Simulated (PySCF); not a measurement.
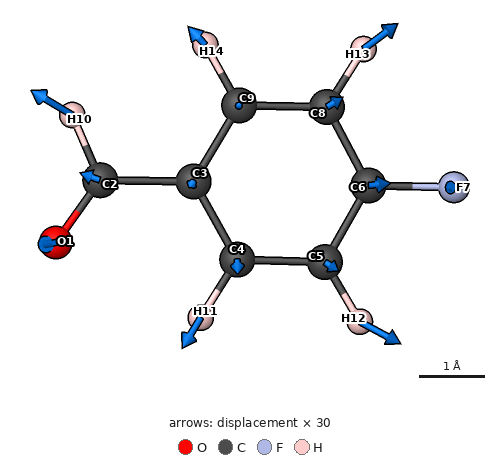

This is a relaxation of C7H5FO. The starting structure is drawn; blue arrows show the displacements, magnified 30 times. The two geometries are superimposed by the best rigid fit.

A ball-and-stick model, seen at a tilt.

The start comes from GFN2-xTB.

Level of theory: PBE0-D3(BJ)/def2-SVP geometry optimisation, gas phase in PySCF. 

### Which element moves most?

Hydrogen: up to 0.028 Å, against 0.019 Å for oxygen.

### Describe the change and its energy.

Over 4 geometry steps the energy falls by 0.72 kcal/mol. Largest force component: 0.91 eV/Å at the start, 0.022 eV/Å at the end. The atom that moves furthest after the best rigid fit is H10 (0.028 Å). By element the largest moves are H 0.028 Å, O 0.019 Å, C 0.013 Å, F 0.008 Å. Near-neighbour distances that change, for instance: C6–F7 1.344 → 1.328 Å, C4–H11 1.080 → 1.092 Å, C2–H10 1.108 → 1.121 Å, C5–C6 1.386 → 1.394 Å. The run took roughly 25 core-seconds on a shared host.
